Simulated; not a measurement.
## Electronic structure of CH3BrF2Sn (SMILES [CH3][Sn]([F])([F])[Br]) in real space

```
atom    x (Å)    y (Å)    z (Å)
   C  -0.9718  -0.2703   0.6972
  Sn   0.7232   0.1426  -0.4866
   F   2.2828   0.3076   0.5941
   F   1.1397  -1.3333  -1.6159
  Br   0.6616   2.1175  -1.9212
   H  -1.8342  -0.3920   0.0442
   H  -0.7793  -1.1891   1.2492
   H  -1.1299   0.5599   1.3832
```

Geometry: PBE0-D4/def2-TZVP; core potentials replace the inner electrons of Sn.

These are results of RKS PBE0-D4/def2-TZVPP, not measurements.

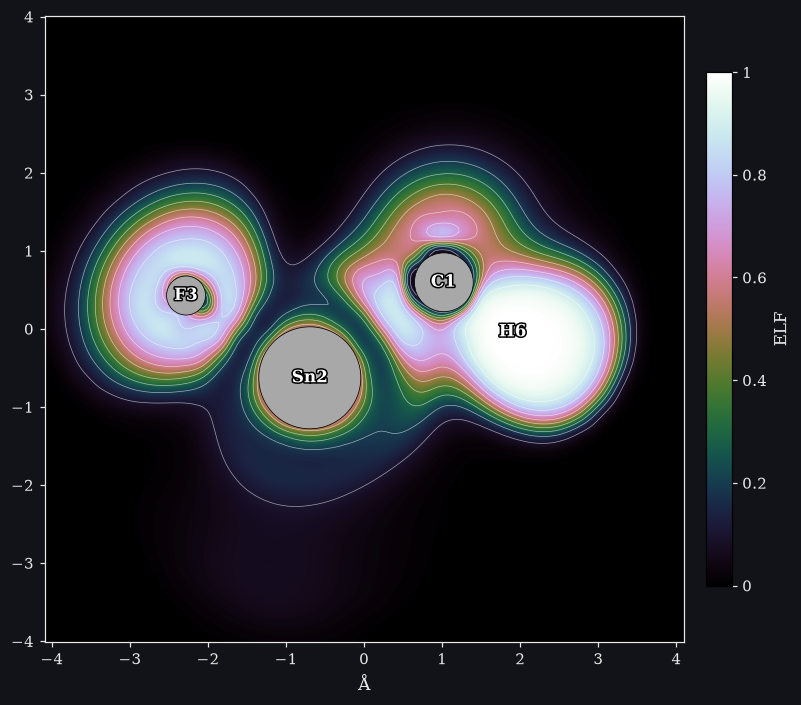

Figure 1. ELF on the plane of atoms Sn2, C1 and H6. Grey discs cover the atomic cores.

Q: Interpret the plot.

A:
- The section cuts through C, Sn, F and H sites.
- Sn–F (1.90 Å): the ELF peaks at about 0.80 in the valence shell of F, 0.5 Å from its nucleus, and drops to about 0.15 between the two atoms.
- C–Sn (2.11 Å): the ELF peaks at about 0.90 in the valence shell of C, 0.7 Å from its nucleus, and drops to about 0.20 between the two atoms.
- C–H (1.09 Å): the ELF climbs to about 1 towards the hydrogen, as it does in any bond to H: a covalent bond by its length.
- The ELF also peaks beside F3, away from the bonds: lone-pair regions.

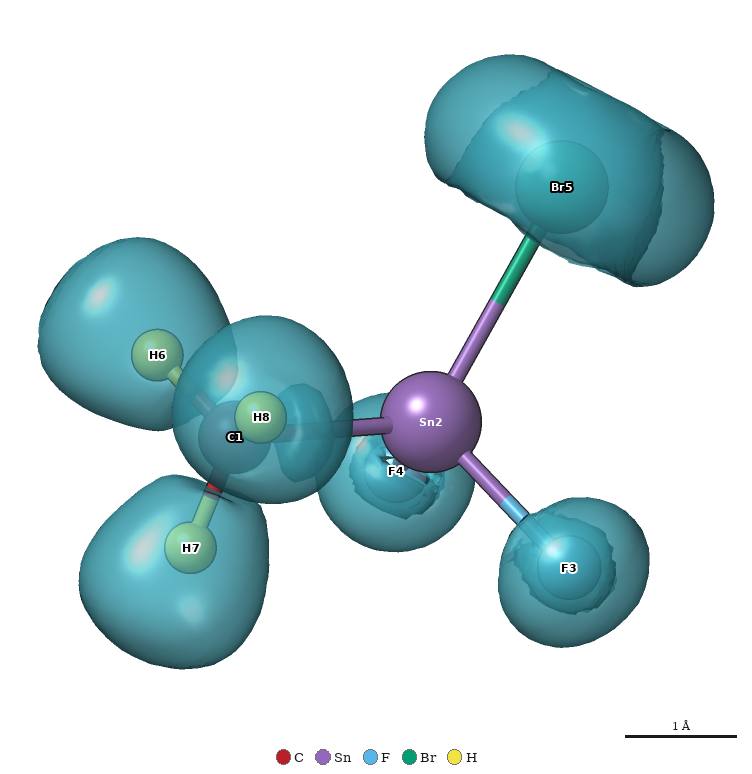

Figure 2. Isosurface of the electron localisation function at 0.8 (cyan), seen at a tilt. Only the valence region is drawn (cores and ρ < 0.01 e/Å³ removed).

Q: What do the ELF domains correspond to?

A: The ELF exceeds this value in three regions around hydrogen nuclei, one lobe of the valence shell of C pointing towards Sn (polar bonds), one ring or bowl of non-bonding electrons around Br and two regions wrapped around F (the valence shell of each).

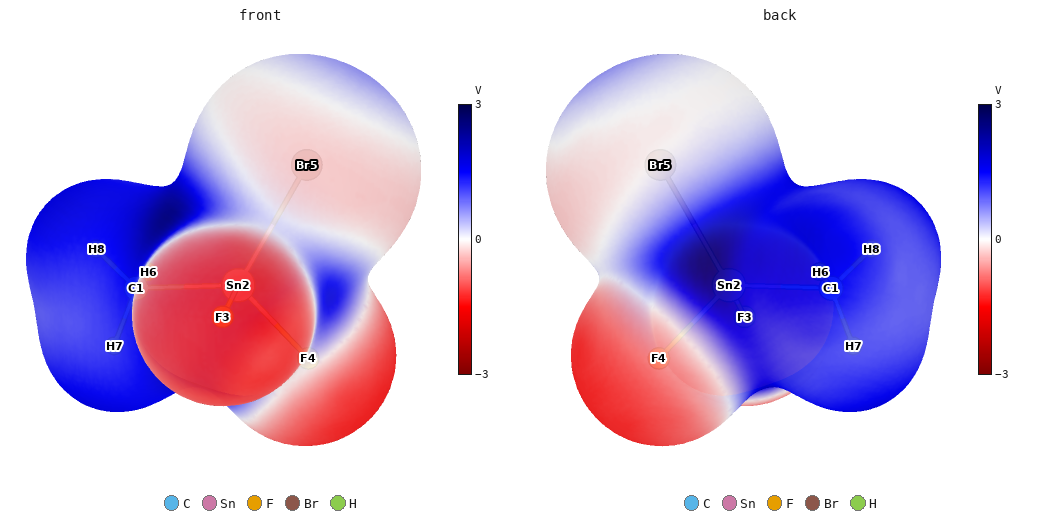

Figure 3. The molecular electrostatic potential painted on the density surface at 0.002 e/bohr³, seen from the front and from behind; red is negative and blue positive.

Q: Describe the electrostatic potential map.

A: The most negative region (about −1.3 V, or −30 kcal/mol for a unit charge) lies over F3 and F4, the most positive (about +2.5 V, or +58 kcal/mol for a unit charge) over Sn2. Br5 shows a σ-hole: about +0.6 V, or +14 kcal/mol for a unit charge at the tip opposite its bond, against about −0.1 V on its flanks.

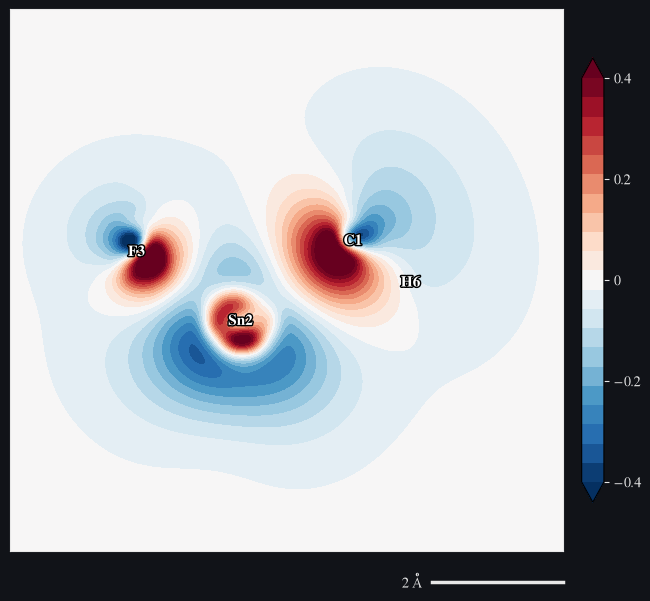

Figure 4. The LUMO on the plane of atoms Sn2, C1 and H6 (values in Å⁻³ᐟ²; the overall sign is arbitrary).

Q: What is the character of this orbital?

A: It lies mainly on Sn2 (about 40 %), Br5 (about 25 %), C1 (about 15 %), F3 (about 10 %) and F4 (about 10 %). Its energy is −1.97 eV.

Timing: a run of the PBE0-D4/def2-TZVPP single point behind this (8 atoms in its input) took 3.4 s (wall time) on 4 threads of Arm Neoverse V2. Command: `dft run in.yaml --threads 4 --pin off --events-out ev --progress --plain --max-ram 10444MiB`. The host was shared, so the time is rough. The program was a development build.
